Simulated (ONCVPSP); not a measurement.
## Pseudopotential generation, with input and output: Sc

System: scandium (Sc, Z = 21), core [Ar], reference valence 3d1 4s1.5 (an ion of charge +0.5), valence charge 3.
Method: ONCV potential, Wu-Cohen, scalar-relativistic, made with ONCVPSP 4.0.1.

Input:
```
# ATOM AND REFERENCE CONFIGURATION
# atsym  z   nc   nv     iexc    psfile
  Sc 21.00    5    2  -118130      upf
#
#   n    l    f
    1    0    2.00
    2    0    2.00
    2    1    6.00
    3    0    2.00
    3    1    6.00
    3    2    1.00
    4    0    1.50
#
# PSEUDOPOTENTIAL AND OPTIMIZATION
# lmax
    2
#
#   l,   rc,      ep,       ncon, nbas, qcut
    0    2.55    0.00    3    7    2.80
    1    2.70    0.38    4    8    3.00
    2    2.10    0.00    3    7    9.10
#
# LOCAL POTENTIAL
# lloc, lpopt,  rc(5),   dvloc0
    4    5    1.35    0.00
#
# VANDERBILT-KLEINMAN-BYLANDER PROJECTORs
# l, nproj, debl
    0    2    0.80
    1    1    0.50
    2    3    3.00
#
# MODEL CORE CHARGE
# icmod, fcfact, rcfact
    2    0.20    0.90
#
# LOG DERIVATIVE ANALYSIS
# epsh1, epsh2, depsh
   -2.00    5.00    0.02
#
# OUTPUT GRID
# rlmax, drl
    6.00    0.01
#
# TEST CONFIGURATIONS
# ncnf
    4
# nvcnf
#   n    l    f
    2
    3    2    1.00
    4    0    2.00
#
    2
    3    2    1.00
    4    0    1.00
#
    2
    3    2    1.00
    4    0    0.00
#
    2
    3    2    1.50
    4    0    1.50
#
```

Run as:
```bash
oncvpsp.x < Sc.dat > Sc.out
```

Log (extracts):
```
ONCVPSP  (Optimized Norm-Conservinng Vanderbilt PSeudopotential)
scalar-relativistic version 4.0.1

#   n    l    f        energy (Ha)
    1    0    2.00    -1.6165585E+02
    2    0    2.00    -1.7540146E+01
    2    1    6.00    -1.4391165E+01
    3    0    2.00    -2.1398671E+00
    3    1    6.00    -1.3561924E+00
    3    2    1.00    -2.3756459E-01
    4    0    1.50    -2.5298832E-01

Reference configufation results
  iterations    23
  all-electron total energy (Ha)   -7.63608804D+02

Begin loop to  construct optimized pseudo wave functions
and semi-local pseudopoentials for all angular momenta

   Wellstate for l =  0  n =  5
     eigenvalue =   0.5470
     asymptotic potential =   1.0470
     half-point radius =  4.7642

Calculating optimized projector #   1

 for l=   0

    Fraction of norm inside rc  0.222951
    Optimizing pswf for qcut=   2.79 a_B^-1,  ecut=   3.90 Ha
    Residual kinetic energy error=  2.21D-05 Ha

    Energy error per electron        Cutoff
         Ha          eV             Ha
         0.01000     0.27211        1.41
         0.00100     0.02721        2.43
         0.00010     0.00272        3.44
         0.00001     0.00027        5.54

Calculating optimized projector #   2

 for l=   0

    Fraction of norm inside rc  0.257232
    Optimizing pswf for qcut=   2.79 a_B^-1,  ecut=   3.90 Ha
    Residual kinetic energy error=  1.61D-03 Ha

    Energy error per electron        Cutoff
         Ha          eV             Ha
         0.01000     0.27211        2.56
         0.00100     0.02721        8.23
         0.00010     0.00272       29.56
         0.00001     0.00027       54.91

WARNING wellstate: moderately localized bound state found for n= 4 l=  1
WARNING scattering state with energy  0.05000000
WARNING will be used for the first projector

   Wellstate for l =  1  n =  5
     eigenvalue =   0.0500
     asymptotic potential =   0.5500
     half-point radius = 14.6861

Calculating optimized projector #   1

 for l=   1

    Fraction of norm inside rc  0.074055
    Optimizing pswf for qcut=   3.00 a_B^-1,  ecut=   4.51 Ha
    Residual kinetic energy error=  7.96D-05 Ha

    Energy error per electron        Cutoff
         Ha          eV             Ha
         0.01000     0.27211        0.60
         0.00100     0.02721        1.53
         0.00010     0.00272        3.10
         0.00001     0.00027       25.44

   Wellstate for l =  2  n =  6
     eigenvalue =   2.7624
     asymptotic potential =   3.2624
     half-point radius =  4.1786

   Wellstate for l =  2  n =  7
     eigenvalue =   5.7624
     asymptotic potential =   6.2624
     half-point radius =  3.6508

Calculating optimized projector #   1

 for l=   2

    Fraction of norm inside rc  0.708438
    Optimizing pswf for qcut=   9.09 a_B^-1,  ecut=  41.34 Ha
    Residual kinetic energy error=  2.46D-09 Ha

    Energy error per electron        Cutoff
         Ha          eV             Ha
         0.01000     0.27211       19.40
         0.00100     0.02721       24.49
         0.00010     0.00272       28.59
         0.00001     0.00027       32.11

Calculating optimized projector #   2

 for l=   2

    Fraction of norm inside rc  0.170744
    Optimizing pswf for qcut=   9.09 a_B^-1,  ecut=  41.34 Ha
    Residual kinetic energy error=  1.00D-07 Ha

    Energy error per electron        Cutoff
         Ha          eV             Ha
         0.01000     0.27211       23.16
         0.00100     0.02721       28.54
         0.00010     0.00272       32.69
         0.00001     0.00027       36.08

Calculating optimized projector #   3

 for l=   2

    Fraction of norm inside rc  0.126547
    Optimizing pswf for qcut=   9.09 a_B^-1,  ecut=  41.34 Ha
    Residual kinetic energy error=  3.56D-06 Ha

    Energy error per electron        Cutoff
         Ha          eV             Ha
         0.01000     0.27211       27.97
         0.00100     0.02721       32.87
         0.00010     0.00272       36.74
         0.00001     0.00027       39.81

Construct Vanderbilt / Kleinmman-Bylander projectors

B matrix Hermiticity error, ll=   0
   1   2    2.5234E-05

  Orthonormal projector coefficients  4.2179E+00  6.1736E-01

B matrix Hermiticity error, ll=   2
   1   2    7.4425E-05
   1   3   -8.3885E-05
   2   3    1.2801E-04

  Orthonormal projector coefficients -4.3654E+00 -2.0739E+00 -3.8648E-01

Model core correction analysis
  based on d2Exc/dn_idn_j

d2excae - all-electron derivatives

   -2.355063D-02   -1.412669D-02
   -1.411391D-02   -3.912045D-02

d2excps - pseudofunction derivatives with no core correction

   -9.858737D-02   -1.961758D-02
   -1.963255D-02   -3.795479D-02

rms 2nd derivative error    3.772425E-02

amplitude prefactor, scale prefactor
    9.0739    1.1641

d2excps - pseudofunction derivatives with core correction

   -5.722548D-02   -1.452236D-02
   -1.450799D-02   -3.771763D-02

rms 2nd derivative error    1.685434E-02

Pseudoatom total energy   -1.531180

Diagnostic tests using Vanderbilt-Kleinman-Bylander pseudopotentials
  1 or more projectors used as specified by nproj input data

   l    rcore       rmatch      e in        delta e   norm test  slope test

   0   2.5647165   2.6425868  -0.2529883  -0.0000079   0.9999567   1.0001249
   0   2.5647165   2.6425868   0.5470117   0.0001400   1.0000372   1.0000372

   1   2.7065820   2.7887597   0.0500000   0.0000016   0.9999999   0.9999999

   2   2.1052613   2.1691816  -0.2375646  -0.0000010   1.0000188   1.0000179
   2   2.1052613   2.1691816   2.7624354   0.0000089   1.0001064   1.0001064
   2   2.1052613   2.1691816   5.7624354   0.0000635   1.0002208   1.0002208

 Testing for bound ghosts
   n   l    E NL Schr. Eq   E Basis Diag.   E Cutoff

       0                       -1.581849     28.24  WARNING - GHOST(-)
   1   0       -0.252996       -0.248532     28.24

       1                       -0.158201     30.05  WARNING - GHOST(-)
       1                       -0.112106     30.05  WARNING - GHOST(-)

   3   2       -0.237566       -0.235636     77.70

 Testing for highly-localized positive-energy ghosts
       l    <radius>/rc     E Basis Diag.   E Cutoff

Test configuration 0

   n   l     f        eae           eps        diff
   1   0  2.0000 -161.65585145
   2   0  2.0000  -17.54014561
   2   1  6.0000  -14.39116464
   3   0  2.0000   -2.13986709
   3   1  6.0000   -1.35619243
   3   2  1.0000   -0.23756459   -0.23756561   -1.03D-06
   4   0  1.5000   -0.25298832   -0.25299623   -7.91D-06

    Total energies and differences
      AE_ref= -7.63608804D+02  AE_tst= -7.63608804D+02  dif=  0.00D+00
      PS_ref= -1.53118018D+00  PS_tst= -1.53118018D+00  dif=  4.66D-15
      PSP excitation error= -4.66D-15

Test configuration 1

   n   l     f        eae           eps        diff
   1   0  2.0000 -161.53184336
   2   0  2.0000  -17.41808209
   2   1  6.0000  -14.26892968
   3   0  2.0000   -2.01744751
   3   1  6.0000   -1.23375028
   3   2  1.0000   -0.11953124   -0.11975165   -2.20D-04
   4   0  2.0000   -0.15414792   -0.15390140    2.47D-04

    Total energies and differences
      AE_ref= -7.63608804D+02  AE_tst= -7.63710308D+02  dif= -1.02D-01
      PS_ref= -1.53118018D+00  PS_tst= -1.63261907D+00  dif= -1.01D-01
      PSP excitation error= -6.51D-05

Test configuration 2

   n   l     f        eae           eps        diff
   1   0  2.0000 -161.79409126
   2   0  2.0000  -17.67600182
   2   1  6.0000  -14.52722988
   3   0  2.0000   -2.27554108
   3   1  6.0000   -1.49172504
   3   2  1.0000   -0.36714614   -0.36723339   -8.73D-05
   4   0  1.0000   -0.35633146   -0.35687705   -5.46D-04

    Total energies and differences
      AE_ref= -7.63608804D+02  AE_tst= -7.63456578D+02  dif=  1.52D-01
      PS_ref= -1.53118018D+00  PS_tst= -1.37881487D+00  dif=  1.52D-01
      PSP excitation error= -1.39D-04

Test configuration 3

   n   l     f        eae           eps        diff
   1   0  2.0000 -162.10889450
   2   0  2.0000  -17.98508234
   2   1  6.0000  -14.83679378
   3   0  2.0000   -2.58209508
   3   1  6.0000   -1.79699894
   3   2  1.0000   -0.65684716   -0.65727021   -4.23D-04

    Total energies and differences
      AE_ref= -7.63608804D+02  AE_tst= -7.62994035D+02  dif=  6.15D-01
      PS_ref= -1.53118018D+00  PS_tst= -9.15805560D-01  dif=  6.15D-01
      PSP excitation error= -6.06D-04

Test configuration 4

   n   l     f        eae           eps        diff
   1   0  2.0000 -161.47065280
   2   0  2.0000  -17.34503004
   2   1  6.0000  -14.19699697
   3   0  2.0000   -1.95408917
   3   1  6.0000   -1.17372471
   3   2  1.5000   -0.07688808   -0.07512046    1.77D-03
   4   0  1.5000   -0.13991166   -0.14033670   -4.25D-04

    Total energies and differences
      AE_ref= -7.63608804D+02  AE_tst= -7.63685433D+02  dif= -7.66D-02
      PS_ref= -1.53118018D+00  PS_tst= -1.60722001D+00  dif= -7.60D-02
      PSP excitation error= -5.90D-04
```

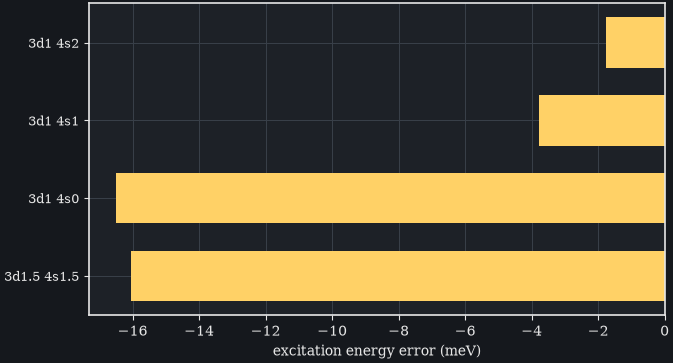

**Figure 1.** Errors, all-electron minus pseudo, of the energies of valence configurations relative to the unpolarised reference 3d1 4s1.5.

- Worst configuration: 3d1 4s0 (charge +2): the error is -16 meV on an all-electron energy of +16.73 eV relative to the reference, or 0.099 %.
- Configurations within 10 meV and within 50 meV: 2 and 4 of 4. The potential isn't sound: its ghost test gives GHOST(-) flagged for s at -43.0 eV, p at -4.3 eV, p at -3.1 eV; no localised positive-energy state flagged.

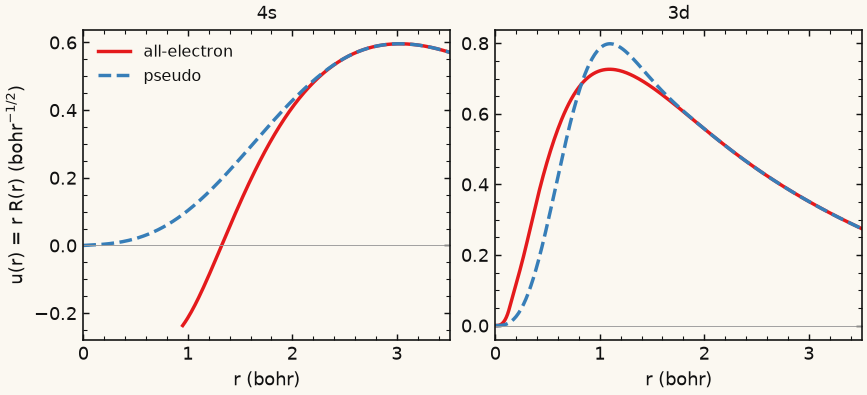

**Figure 2.** Partial waves u(r) = r R(r), all-electron (solid) and pseudo (dashed). The innermost oscillations of some all-electron curves aren't drawn. Reference configuration 3d1 4s1.5.

- Matching radii: 4s at 2.55 bohr; 3d at 2.10 bohr. The curves merge smoothly, so the plot gives these only roughly.
- Nodes of the pseudo-waves: 4s has no node; 3d has no node.
- Cutoffs needed: 24 Ha (loose) and 29 Ha (tight), as the cutoffs at which the residual kinetic energy of the hardest occupied pseudo-wave falls to 1 and 0.1 mHa per electron.

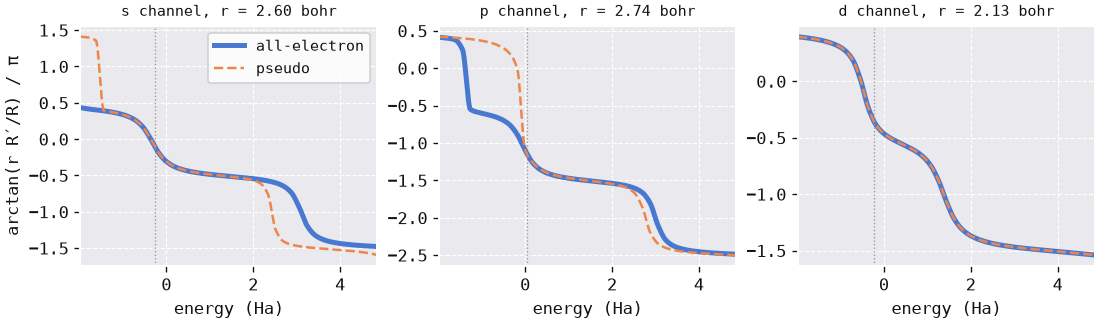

**Figure 3.** Unwrapped phase arctan(r R′/R) in units of π against energy, all-electron (solid) and pseudo (dashed); the pseudo phase is matched to the all-electron one at the reference energy. Here R(r) is the radial function. A near-vertical step is a level narrower than the spacing of the points behind the curves. The dotted line marks the reference energy of the channel. Not drawn: f: not judged.

- Ghost states: Going away from the reference energies, the phases part by more than π/2 in: s at about 2.5 Ha (above its reference energy, pseudo phase lower); s at about -1.5 Ha (below its reference energy, pseudo phase higher, at the flagged ghost); p at about -0.1 Ha (below its reference energy, pseudo phase higher, at the flagged ghost). Such a step is either a state that only one of the two atoms has or an ordinary level shifted in energy. The separate test gives: GHOST(-) flagged for s at -43.0 eV, p at -4.3 eV, p at -3.1 eV; no localised positive-energy state flagged.
- Range over which the phases agree within 0.05 rad: s: between about -1.5 and 1.9 Ha; p: between about -0.0 and 2.2 Ha; d: over the whole range drawn.

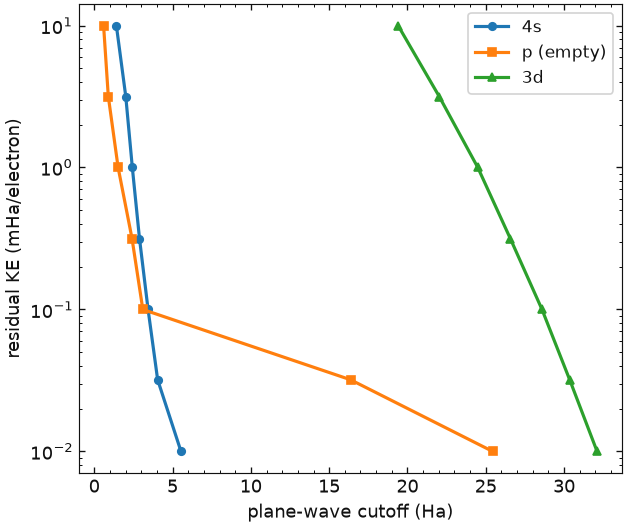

**Figure 4.** Residual kinetic energy of the pseudo-waves (the first of each channel, and further valence shells) beyond the plane-wave cutoff, as the generator prints it.

- Cutoffs for 1 mHa per electron: 3d: 24 Ha; 4s: 2.4 Ha; p (empty): 1.5 Ha.
- Cutoffs for the occupied states: 24 Ha for 1 mHa and 29 Ha for 0.1 mHa per electron. The first is set by 3d.
- Hardest wave at 1 mHa per electron: 3d, with rc = 2.10 bohr and qcut = 9.1 1/bohr. The optimisation minimises, but can't always remove, the kinetic energy above qcut²/2 = 41.4 Ha, and a larger rc would as a rule soften the wave at some cost in transferability.

Results in brief:

- outcome: generated, with a ghost state
- cutoffs needed: 24 Ha and 29 Ha (the cutoffs at which the residual kinetic energy of the hardest occupied pseudo-wave falls to 1 and 0.1 mHa per electron)
- ghost test: GHOST(-) flagged for s at -43.0 eV, p at -4.3 eV, p at -3.1 eV; no localised positive-energy state flagged
- largest excitation error: -16 meV (all-electron minus pseudo) for 3d1 4s0, out of 4 test configurations
- rms error of d²Exc/dni dnj: 37.72 mHa without and 16.85 mHa with the model core
- range over which the phases arctan(r R′/R) at the test radius agree within 0.05 rad (a looser test near the poles than one of phase shifts): s: between about -1.5 and 1.9 Ha; p: between about -0.0 and 2.2 Ha; d: over the whole range computed; f: not judged, local potential alone
- hardware: 1 CPU thread, shared host
- wall time: 3.7 s

Remarks:

The potential has a bound ghost state, so it can't be used as it stands. Warnings of the program, in the generation or the tests: wellstate: moderately localized bound state found for n= 4 l= 1.
